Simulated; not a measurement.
## Run report: CH₅OSi, molecular dynamics (part 1 of 6)

- system: CH₅OSi, multiplicity 2
- method: UKS B3LYP/STO-3G

One setting was made poor on purpose. It belongs to a series of runs on one base structure; here: dynamics from the start. Figures and captions count atoms from 1; the log counts them from 0 in places.

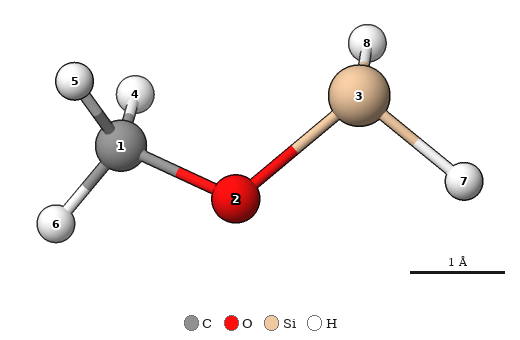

Fig. 1: The structure as given in the input (ball-and-stick view, seen at a tilt; atoms are numbered from 1 in the order of the input). Bond lengths as drawn: C–H 1.11 Å, C–O 1.46 Å, H–Si 1.46 to 1.47 Å and O–Si 1.73 Å.

## Input
```yaml
crystal:
  periodic: [false, false, false]
  atoms:
    - { symbol: C, position_ang: [-0.375835, 0.950878, 0.485215] }
    - { symbol: O, position_ang: [-0.755243, -0.203903, -0.331001] }
    - { symbol: Si, position_ang: [0.389935, -1.496341, -0.277699] }
    - { symbol: H, position_ang: [0.679894, 1.270226, 0.337991] }
    - { symbol: H, position_ang: [-0.526772, 0.767552, 1.572138] }
    - { symbol: H, position_ang: [-1.031909, 1.796405, 0.194881] }
    - { symbol: H, position_ang: [0.016137, -2.245329, -1.472738] }
    - { symbol: H, position_ang: [1.695993, -0.896587, -0.564587] }
magnetization:
  spin_polarized: true
  initial_magnetization: 1
basis:
  gaussian: { orbitals: STO-3G }
hamiltonian:
  xc: b3lyp
md:
  timestep: 0.5
  n_steps: 266
  ensemble: nvt_nose_hoover
  temperature: 700.0
  initial_velocities: maxwell_boltzmann
  seed: 924886
  nose_hoover: { tau: 1.0, chain_length: 1 }
```

Machine: 1 thread of Arm Neoverse V2, 24 GiB of memory available, shared host.

Launched with:
```bash
dft run input.yaml --threads 1 --pin off --max-ram 2048MiB --backend cpu --events-out ev --progress --plain --runs-dir out
```

## What the program printed
```
Engine: dft, aarch64-unknown-linux-gnu
Functional definition: B3LYP
  parameter a0 = 0.2
  parameter ax = 0.72
  parameter ac = 0.81
  exchange = (1 - a0 - ax)*slater_x + ax*b88_x + a0*exact_x
  correlation = (1 - ac)*vwn_rpa_c + ac*lyp_c
336 factors; integrals over basis functions are off by at most 1.2e-5 eV
mean field evaluation 1: about -10907.7296 eV, gradient 1.4e1 eV
mean field evaluation 2: about -10904.5228 eV, gradient 2.7e1 eV
mean field evaluation 4: about -10909.0535 eV, gradient 5.5e-1 eV
mean field evaluation 8: about -10909.0225 eV, gradient 7.7e-3 eV
mean field -10909.02245554 eV, -400.8991808401 hartree, gradient 4.4e-5 eV, S^2 0.751303; 0 other end points of the search recorded, 0 dependent functions left out
the calculation of the forces begins
reference -10909.02261989 eV, -400.8991868799 hartree; 17, 16 occupied and 7, 8 virtual orbitals, 336 factors
md step     0: t =     0.00 fs  T =   700.0 K  F+E_penalty+E_count = -10909.02245554 eV  E_kin = 0.542892 eV  conserved = -10908.47956354 eV  (22 SCF iters)
these checks for a lower state are left out or cut short: starts, cluster_reference, orbital_swaps, neighbouring_geometries, increment
336 factors; integrals over basis functions are off by at most 1.2e-5 eV
mean field evaluation 16: about -10909.0107 eV, gradient 9.6e-2 eV
mean field -10909.01082653 eV, -400.8987534818 hartree, gradient 1.4e-5 eV, S^2 0.751278; 0 other end points of the search recorded, 0 dependent functions left out
the calculation of the forces begins
reference -10909.01099071 eV, -400.8987595154 hartree; 17, 16 occupied and 7, 8 virtual orbitals, 336 factors
md step     1: t =     0.50 fs  T =   686.1 K  F+E_penalty+E_count = -10909.01082653 eV  E_kin = 0.532105 eV  conserved = -10908.47941739 eV  (28 SCF iters)
[... from here on the SCF iterations and repeated set-up lines of each step are left out, up to the last step ...]
md step     2: t =     1.00 fs  T =   654.6 K  F+E_penalty+E_count = -10908.97909363 eV  E_kin = 0.507690 eV  conserved = -10908.47881887 eV  (28 SCF iters)
md step     3: t =     1.50 fs  T =   629.2 K  F+E_penalty+E_count = -10908.93610399 eV  E_kin = 0.488013 eV  conserved = -10908.47795255 eV  (28 SCF iters)
md step     4: t =     2.00 fs  T =   634.7 K  F+E_penalty+E_count = -10908.89373433 eV  E_kin = 0.492266 eV  conserved = -10908.47718726 eV  (27 SCF iters)
md step     5: t =     2.50 fs  T =   685.0 K  F+E_penalty+E_count = -10908.86224950 eV  E_kin = 0.531227 eV  conserved = -10908.47690178 eV  (26 SCF iters)
md step     6: t =     3.00 fs  T =   768.8 K  F+E_penalty+E_count = -10908.84571609 eV  E_kin = 0.596238 eV  conserved = -10908.47723539 eV  (27 SCF iters)
md step     7: t =     3.50 fs  T =   837.2 K  F+E_penalty+E_count = -10908.83924959 eV  E_kin = 0.649291 eV  conserved = -10908.47793862 eV  (27 SCF iters)
md step     8: t =     4.00 fs  T =   829.6 K  F+E_penalty+E_count = -10908.83165349 eV  E_kin = 0.643386 eV  conserved = -10908.47854814 eV  (27 SCF iters)
md step     9: t =     4.50 fs  T =   740.7 K  F+E_penalty+E_count = -10908.81375443 eV  E_kin = 0.574476 eV  conserved = -10908.47877821 eV  (28 SCF iters)
md step    10: t =     5.00 fs  T =   626.9 K  F+E_penalty+E_count = -10908.78402039 eV  E_kin = 0.486167 eV  conserved = -10908.47865199 eV  (27 SCF iters)
md step    11: t =     5.50 fs  T =   542.9 K  F+E_penalty+E_count = -10908.74618604 eV  E_kin = 0.421061 eV  conserved = -10908.47832294 eV  (27 SCF iters)
md step    12: t =     6.00 fs  T =   514.9 K  F+E_penalty+E_count = -10908.70464729 eV  E_kin = 0.399369 eV  conserved = -10908.47792355 eV  (28 SCF iters)
md step    13: t =     6.50 fs  T =   555.0 K  F+E_penalty+E_count = -10908.66254693 eV  E_kin = 0.430405 eV  conserved = -10908.47753746 eV  (27 SCF iters)
md step    14: t =     7.00 fs  T =   671.0 K  F+E_penalty+E_count = -10908.62203109 eV  E_kin = 0.520429 eV  conserved = -10908.47721834 eV  (27 SCF iters)
md step    15: t =     7.50 fs  T =   844.1 K  F+E_penalty+E_count = -10908.58511080 eV  E_kin = 0.654638 eV  conserved = -10908.47700984 eV  (27 SCF iters)
md step    16: t =     8.00 fs  T =   978.5 K  F+E_penalty+E_count = -10908.55421254 eV  E_kin = 0.758878 eV  conserved = -10908.47694642 eV  (23 SCF iters)
md step    17: t =     8.50 fs  T =   951.4 K  F+E_penalty+E_count = -10908.53167886 eV  E_kin = 0.737905 eV  conserved = -10908.47703888 eV  (27 SCF iters)
md step    18: t =     9.00 fs  T =   786.9 K  F+E_penalty+E_count = -10908.51827217 eV  E_kin = 0.610295 eV  conserved = -10908.47725349 eV  (27 SCF iters)
md step    19: t =     9.50 fs  T =   617.0 K  F+E_penalty+E_count = -10908.51255770 eV  E_kin = 0.478525 eV  conserved = -10908.47752624 eV  (27 SCF iters)
md step    20: t =    10.00 fs  T =   515.7 K  F+E_penalty+E_count = -10908.51194140 eV  E_kin = 0.399951 eV  conserved = -10908.47778946 eV  (27 SCF iters)
md step    21: t =    10.50 fs  T =   492.4 K  F+E_penalty+E_count = -10908.51377330 eV  E_kin = 0.381898 eV  conserved = -10908.47798527 eV  (27 SCF iters)
md step    22: t =    11.00 fs  T =   543.1 K  F+E_penalty+E_count = -10908.51564015 eV  E_kin = 0.421206 eV  conserved = -10908.47806307 eV  (27 SCF iters)
md step    23: t =    11.50 fs  T =   663.8 K  F+E_penalty+E_count = -10908.51525469 eV  E_kin = 0.514814 eV  conserved = -10908.47798722 eV  (27 SCF iters)
md step    24: t =    12.00 fs  T =   824.7 K  F+E_penalty+E_count = -10908.51060259 eV  E_kin = 0.639597 eV  conserved = -10908.47777704 eV  (27 SCF iters)
md step    25: t =    12.50 fs  T =   934.5 K  F+E_penalty+E_count = -10908.50080062 eV  E_kin = 0.724725 eV  conserved = -10908.47756771 eV  (27 SCF iters)
md step    26: t =    13.00 fs  T =   899.2 K  F+E_penalty+E_count = -10908.48693320 eV  E_kin = 0.697379 eV  conserved = -10908.47753552 eV  (26 SCF iters)
md step    27: t =    13.50 fs  T =   751.7 K  F+E_penalty+E_count = -10908.47121891 eV  E_kin = 0.582977 eV  conserved = -10908.47767726 eV  (27 SCF iters)
md step    28: t =    14.00 fs  T =   601.9 K  F+E_penalty+E_count = -10908.45538487 eV  E_kin = 0.466828 eV  conserved = -10908.47782493 eV  (27 SCF iters)
md step    29: t =    14.50 fs  T =   512.6 K  F+E_penalty+E_count = -10908.44034667 eV  E_kin = 0.397581 eV  conserved = -10908.47785604 eV  (27 SCF iters)
md step    30: t =    15.00 fs  T =   497.0 K  F+E_penalty+E_count = -10908.42667748 eV  E_kin = 0.385448 eV  conserved = -10908.47775492 eV  (28 SCF iters)
md step    31: t =    15.50 fs  T =   558.0 K  F+E_penalty+E_count = -10908.41485747 eV  E_kin = 0.432724 eV  conserved = -10908.47756845 eV  (28 SCF iters)
md step    32: t =    16.00 fs  T =   696.2 K  F+E_penalty+E_count = -10908.40511433 eV  E_kin = 0.539946 eV  conserved = -10908.47736354 eV  (27 SCF iters)
md step    33: t =    16.50 fs  T =   874.6 K  F+E_penalty+E_count = -10908.39699881 eV  E_kin = 0.678277 eV  conserved = -10908.47720145 eV  (24 SCF iters)
md step    34: t =    17.00 fs  T =   976.9 K  F+E_penalty+E_count = -10908.38944925 eV  E_kin = 0.757672 eV  conserved = -10908.47711115 eV  (28 SCF iters)
md step    35: t =    17.50 fs  T =   906.0 K  F+E_penalty+E_count = -10908.38237951 eV  E_kin = 0.702629 eV  conserved = -10908.47708708 eV  (29 SCF iters)
md step    36: t =    18.00 fs  T =   731.4 K  F+E_penalty+E_count = -10908.37785828 eV  E_kin = 0.567262 eV  conserved = -10908.47713387 eV  (28 SCF iters)
md step    37: t =    18.50 fs  T =   580.6 K  F+E_penalty+E_count = -10908.37816391 eV  E_kin = 0.450326 eV  conserved = -10908.47727636 eV  (29 SCF iters)
md step    38: t =    19.00 fs  T =   505.6 K  F+E_penalty+E_count = -10908.38356138 eV  E_kin = 0.392138 eV  conserved = -10908.47752882 eV  (29 SCF iters)
md step    39: t =    19.50 fs  T =   507.6 K  F+E_penalty+E_count = -10908.39186533 eV  E_kin = 0.393689 eV  conserved = -10908.47788134 eV  (29 SCF iters)
md step    40: t =    20.00 fs  T =   578.6 K  F+E_penalty+E_count = -10908.39815673 eV  E_kin = 0.448772 eV  conserved = -10908.47828637 eV  (29 SCF iters)
md step    41: t =    20.50 fs  T =   700.7 K  F+E_penalty+E_count = -10908.39394509 eV  E_kin = 0.543468 eV  conserved = -10908.47861555 eV  (29 SCF iters)
md step    42: t =    21.00 fs  T =   820.0 K  F+E_penalty+E_count = -10908.36805966 eV  E_kin = 0.635978 eV  conserved = -10908.47858784 eV  (29 SCF iters)
md step    43: t =    21.50 fs  T =   853.8 K  F+E_penalty+E_count = -10908.31405668 eV  E_kin = 0.662162 eV  conserved = -10908.47780784 eV  (29 SCF iters)
md step    44: t =    22.00 fs  T =   779.7 K  F+E_penalty+E_count = -10908.24236786 eV  E_kin = 0.604689 eV  conserved = -10908.47619559 eV  (28 SCF iters)
md step    45: t =    22.50 fs  T =   675.6 K  F+E_penalty+E_count = -10908.18052568 eV  E_kin = 0.523953 eV  conserved = -10908.47447289 eV  (29 SCF iters)
md step    46: t =    23.00 fs  T =   628.3 K  F+E_penalty+E_count = -10908.15558032 eV  E_kin = 0.487313 eV  conserved = -10908.47378949 eV  (29 SCF iters)
md step    47: t =    23.50 fs  T =   668.1 K  F+E_penalty+E_count = -10908.17716179 eV  E_kin = 0.518117 eV  conserved = -10908.47465580 eV  (28 SCF iters)
md step    48: t =    24.00 fs  T =   764.2 K  F+E_penalty+E_count = -10908.23255232 eV  E_kin = 0.592678 eV  conserved = -10908.47647436 eV  (29 SCF iters)
md step    49: t =    24.50 fs  T =   834.4 K  F+E_penalty+E_count = -10908.29319379 eV  E_kin = 0.647112 eV  conserved = -10908.47807729 eV  (29 SCF iters)
md step    50: t =    25.00 fs  T =   804.8 K  F+E_penalty+E_count = -10908.33206794 eV  E_kin = 0.624139 eV  conserved = -10908.47875290 eV  (25 SCF iters)
md step    51: t =    25.50 fs  T =   692.8 K  F+E_penalty+E_count = -10908.34038216 eV  E_kin = 0.537338 eV  conserved = -10908.47861245 eV  (29 SCF iters)
md step    52: t =    26.00 fs  T =   575.3 K  F+E_penalty+E_count = -10908.32632049 eV  E_kin = 0.446199 eV  conserved = -10908.47808269 eV  (29 SCF iters)
md step    53: t =    26.50 fs  T =   506.3 K  F+E_penalty+E_count = -10908.30251979 eV  E_kin = 0.392689 eV  conserved = -10908.47747914 eV  (29 SCF iters)
md step    54: t =    27.00 fs  T =   507.6 K  F+E_penalty+E_count = -10908.27870387 eV  E_kin = 0.393636 eV  conserved = -10908.47693418 eV  (29 SCF iters)
md step    55: t =    27.50 fs  T =   592.2 K  F+E_penalty+E_count = -10908.26127632 eV  E_kin = 0.459281 eV  conserved = -10908.47651572 eV  (28 SCF iters)
md step    56: t =    28.00 fs  T =   763.3 K  F+E_penalty+E_count = -10908.25468323 eV  E_kin = 0.591960 eV  conserved = -10908.47625807 eV  (29 SCF iters)
md step    57: t =    28.50 fs  T =   959.4 K  F+E_penalty+E_count = -10908.26158417 eV  E_kin = 0.744069 eV  conserved = -10908.47619480 eV  (29 SCF iters)
md step    58: t =    29.00 fs  T =  1024.2 K  F+E_penalty+E_count = -10908.28125193 eV  E_kin = 0.794349 eV  conserved = -10908.47635419 eV  (29 SCF iters)
md step    59: t =    29.50 fs  T =   888.3 K  F+E_penalty+E_count = -10908.30899214 eV  E_kin = 0.688927 eV  conserved = -10908.47671855 eV  (28 SCF iters)
md step    60: t =    30.00 fs  T =   684.5 K  F+E_penalty+E_count = -10908.33926462 eV  E_kin = 0.530877 eV  conserved = -10908.47719849 eV  (28 SCF iters)
md step    61: t =    30.50 fs  T =   538.1 K  F+E_penalty+E_count = -10908.36860156 eV  E_kin = 0.417316 eV  conserved = -10908.47767649 eV  (28 SCF iters)
md step    62: t =    31.00 fs  T =   475.6 K  F+E_penalty+E_count = -10908.39541442 eV  E_kin = 0.368819 eV  conserved = -10908.47805558 eV  (28 SCF iters)
md step    63: t =    31.50 fs  T =   488.6 K  F+E_penalty+E_count = -10908.41883750 eV  E_kin = 0.378936 eV  conserved = -10908.47827163 eV  (27 SCF iters)
md step    64: t =    32.00 fs  T =   572.4 K  F+E_penalty+E_count = -10908.43801225 eV  E_kin = 0.443894 eV  conserved = -10908.47826980 eV  (28 SCF iters)
md step    65: t =    32.50 fs  T =   718.3 K  F+E_penalty+E_count = -10908.45200332 eV  E_kin = 0.557087 eV  conserved = -10908.47803100 eV  (27 SCF iters)
md step    66: t =    33.00 fs  T =   876.4 K  F+E_penalty+E_count = -10908.46049196 eV  E_kin = 0.679719 eV  conserved = -10908.47762826 eV  (27 SCF iters)
md step    67: t =    33.50 fs  T =   941.3 K  F+E_penalty+E_count = -10908.46511382 eV  E_kin = 0.730063 eV  conserved = -10908.47725381 eV  (28 SCF iters)
md step    68: t =    34.00 fs  T =   858.7 K  F+E_penalty+E_count = -10908.46965201 eV  E_kin = 0.665935 eV  conserved = -10908.47707665 eV  (25 SCF iters)
md step    69: t =    34.50 fs  T =   706.9 K  F+E_penalty+E_count = -10908.47786609 eV  E_kin = 0.548257 eV  conserved = -10908.47708082 eV  (27 SCF iters)
md step    70: t =    35.00 fs  T =   586.1 K  F+E_penalty+E_count = -10908.49180942 eV  E_kin = 0.454592 eV  conserved = -10908.47715801 eV  (27 SCF iters)
md step    71: t =    35.50 fs  T =   535.2 K  F+E_penalty+E_count = -10908.51233330 eV  E_kin = 0.415087 eV  conserved = -10908.47724426 eV  (27 SCF iters)
md step    72: t =    36.00 fs  T =   557.2 K  F+E_penalty+E_count = -10908.53995362 eV  E_kin = 0.432179 eV  conserved = -10908.47733166 eV  (28 SCF iters)
md step    73: t =    36.50 fs  T =   645.9 K  F+E_penalty+E_count = -10908.57485561 eV  E_kin = 0.500918 eV  conserved = -10908.47743200 eV  (28 SCF iters)
md step    74: t =    37.00 fs  T =   775.5 K  F+E_penalty+E_count = -10908.61604598 eV  E_kin = 0.601416 eV  conserved = -10908.47755410 eV  (27 SCF iters)
md step    75: t =    37.50 fs  T =   877.8 K  F+E_penalty+E_count = -10908.66033510 eV  E_kin = 0.680779 eV  conserved = -10908.47768996 eV  (27 SCF iters)
md step    76: t =    38.00 fs  T =   875.0 K  F+E_penalty+E_count = -10908.70290219 eV  E_kin = 0.678598 eV  conserved = -10908.47782019 eV  (27 SCF iters)
md step    77: t =    38.50 fs  T =   771.6 K  F+E_penalty+E_count = -10908.74018431 eV  E_kin = 0.598453 eV  conserved = -10908.47793602 eV  (27 SCF iters)
md step    78: t =    39.00 fs  T =   647.2 K  F+E_penalty+E_count = -10908.77182650 eV  E_kin = 0.501914 eV  conserved = -10908.47805087 eV  (27 SCF iters)
md step    79: t =    39.50 fs  T =   563.1 K  F+E_penalty+E_count = -10908.79939713 eV  E_kin = 0.436702 eV  conserved = -10908.47818633 eV  (27 SCF iters)
md step    80: t =    40.00 fs  T =   538.1 K  F+E_penalty+E_count = -10908.82425524 eV  E_kin = 0.417293 eV  conserved = -10908.47835144 eV  (27 SCF iters)
md step    81: t =    40.50 fs  T =   571.3 K  F+E_penalty+E_count = -10908.84640163 eV  E_kin = 0.443062 eV  conserved = -10908.47853495 eV  (28 SCF iters)
md step    82: t =    41.00 fs  T =   653.5 K  F+E_penalty+E_count = -10908.86401623 eV  E_kin = 0.506841 eV  conserved = -10908.47869718 eV  (27 SCF iters)
md step    83: t =    41.50 fs  T =   757.0 K  F+E_penalty+E_count = -10908.87358326 eV  E_kin = 0.587092 eV  conserved = -10908.47876344 eV  (27 SCF iters)
md step    84: t =    42.00 fs  T =   826.9 K  F+E_penalty+E_count = -10908.87157828 eV  E_kin = 0.641285 eV  conserved = -10908.47864096 eV  (27 SCF iters)
md step    85: t =    42.50 fs  T =   815.2 K  F+E_penalty+E_count = -10908.85806987 eV  E_kin = 0.632226 eV  conserved = -10908.47829812 eV  (28 SCF iters)
md step    86: t =    43.00 fs  T =   735.6 K  F+E_penalty+E_count = -10908.83881079 eV  E_kin = 0.570502 eV  conserved = -10908.47785498 eV  (27 SCF iters)
md step    87: t =    43.50 fs  T =   647.6 K  F+E_penalty+E_count = -10908.82204794 eV  E_kin = 0.502269 eV  conserved = -10908.47753702 eV  (23 SCF iters)
md step    88: t =    44.00 fs  T =   597.8 K  F+E_penalty+E_count = -10908.81327441 eV  E_kin = 0.463610 eV  conserved = -10908.47750938 eV  (27 SCF iters)
md step    89: t =    44.50 fs  T =   601.5 K  F+E_penalty+E_count = -10908.81288758 eV  E_kin = 0.466504 eV  conserved = -10908.47777406 eV  (27 SCF iters)
md step    90: t =    45.00 fs  T =   652.9 K  F+E_penalty+E_count = -10908.81665880 eV  E_kin = 0.506330 eV  conserved = -10908.47818461 eV  (27 SCF iters)
md step    91: t =    45.50 fs  T =   727.3 K  F+E_penalty+E_count = -10908.81735013 eV  E_kin = 0.564063 eV  conserved = -10908.47852798 eV  (27 SCF iters)
md step    92: t =    46.00 fs  T =   781.9 K  F+E_penalty+E_count = -10908.80745569 eV  E_kin = 0.606409 eV  conserved = -10908.47863210 eV  (27 SCF iters)
md step    93: t =    46.50 fs  T =   778.2 K  F+E_penalty+E_count = -10908.78307968 eV  E_kin = 0.603580 eV  conserved = -10908.47845499 eV  (27 SCF iters)
md step    94: t =    47.00 fs  T =   718.9 K  F+E_penalty+E_count = -10908.74639118 eV  E_kin = 0.557583 eV  conserved = -10908.47807857 eV  (27 SCF iters)
md step    95: t =    47.50 fs  T =   644.7 K  F+E_penalty+E_count = -10908.70395504 eV  E_kin = 0.500011 eV  conserved = -10908.47762471 eV  (27 SCF iters)
md step    96: t =    48.00 fs  T =   597.3 K  F+E_penalty+E_count = -10908.66294642 eV  E_kin = 0.463205 eV  conserved = -10908.47719414 eV  (28 SCF iters)
md step    97: t =    48.50 fs  T =   600.5 K  F+E_penalty+E_count = -10908.62899087 eV  E_kin = 0.465714 eV  conserved = -10908.47685769 eV  (28 SCF iters)
md step    98: t =    49.00 fs  T =   662.7 K  F+E_penalty+E_count = -10908.60603504 eV  E_kin = 0.513974 eV  conserved = -10908.47666210 eV  (28 SCF iters)
md step    99: t =    49.50 fs  T =   771.0 K  F+E_penalty+E_count = -10908.59652286 eV  E_kin = 0.597993 eV  conserved = -10908.47667148 eV  (28 SCF iters)
md step   100: t =    50.00 fs  T =   872.2 K  F+E_penalty+E_count = -10908.60041025 eV  E_kin = 0.676449 eV  conserved = -10908.47689810 eV  (27 SCF iters)
md step   101: t =    50.50 fs  T =   888.2 K  F+E_penalty+E_count = -10908.61379770 eV  E_kin = 0.688874 eV  conserved = -10908.47729826 eV  (27 SCF iters)
md step   102: t =    51.00 fs  T =   799.7 K  F+E_penalty+E_count = -10908.62989008 eV  E_kin = 0.620230 eV  conserved = -10908.47775121 eV  (27 SCF iters)
md step   103: t =    51.50 fs  T =   671.1 K  F+E_penalty+E_count = -10908.64285350 eV  E_kin = 0.520488 eV  conserved = -10908.47812115 eV  (28 SCF iters)
md step   104: t =    52.00 fs  T =   569.9 K  F+E_penalty+E_count = -10908.65019783 eV  E_kin = 0.442002 eV  conserved = -10908.47833691 eV  (24 SCF iters)
md step   105: t =    52.50 fs  T =   523.6 K  F+E_penalty+E_count = -10908.65187007 eV  E_kin = 0.406071 eV  conserved = -10908.47839714 eV  (28 SCF iters)
md step   106: t =    53.00 fs  T =   537.3 K  F+E_penalty+E_count = -10908.64849264 eV  E_kin = 0.416681 eV  conserved = -10908.47833514 eV  (28 SCF iters)
md step   107: t =    53.50 fs  T =   610.9 K  F+E_penalty+E_count = -10908.64029808 eV  E_kin = 0.473802 eV  conserved = -10908.47818710 eV  (28 SCF iters)
md step   108: t =    54.00 fs  T =   732.9 K  F+E_penalty+E_count = -10908.62686834 eV  E_kin = 0.568401 eV  conserved = -10908.47796484 eV  (27 SCF iters)
md step   109: t =    54.50 fs  T =   855.0 K  F+E_penalty+E_count = -10908.60802038 eV  E_kin = 0.663090 eV  conserved = -10908.47764246 eV  (27 SCF iters)
md step   110: t =    55.00 fs  T =   896.5 K  F+E_penalty+E_count = -10908.58626260 eV  E_kin = 0.695252 eV  conserved = -10908.47720660 eV  (29 SCF iters)
md step   111: t =    55.50 fs  T =   826.8 K  F+E_penalty+E_count = -10908.56844498 eV  E_kin = 0.641197 eV  conserved = -10908.47678305 eV  (28 SCF iters)
md step   112: t =    56.00 fs  T =   709.3 K  F+E_penalty+E_count = -10908.56235699 eV  E_kin = 0.550102 eV  conserved = -10908.47658993 eV  (28 SCF iters)
md step   113: t =    56.50 fs  T =   619.5 K  F+E_penalty+E_count = -10908.57128708 eV  E_kin = 0.480477 eV  conserved = -10908.47677183 eV  (29 SCF iters)
md step   114: t =    57.00 fs  T =   587.0 K  F+E_penalty+E_count = -10908.59263997 eV  E_kin = 0.455237 eV  conserved = -10908.47726888 eV  (28 SCF iters)
md step   115: t =    57.50 fs  T =   608.6 K  F+E_penalty+E_count = -10908.61986243 eV  E_kin = 0.472004 eV  conserved = -10908.47788740 eV  (28 SCF iters)
md step   116: t =    58.00 fs  T =   666.3 K  F+E_penalty+E_count = -10908.64451156 eV  E_kin = 0.516765 eV  conserved = -10908.47839836 eV  (29 SCF iters)
md step   117: t =    58.50 fs  T =   729.5 K  F+E_penalty+E_count = -10908.65824371 eV  E_kin = 0.565767 eV  conserved = -10908.47862349 eV  (29 SCF iters)
md step   118: t =    59.00 fs  T =   761.4 K  F+E_penalty+E_count = -10908.65562924 eV  E_kin = 0.590504 eV  conserved = -10908.47850469 eV  (29 SCF iters)
md step   119: t =    59.50 fs  T =   743.1 K  F+E_penalty+E_count = -10908.63689910 eV  E_kin = 0.576305 eV  conserved = -10908.47812531 eV  (28 SCF iters)
```

Cost: the B3LYP/STO-3G dynamics run behind this (8 atoms in its input) took 6 min of wall time on one thread of Arm Neoverse V2. The machine was shared with other jobs. The program was a development build.
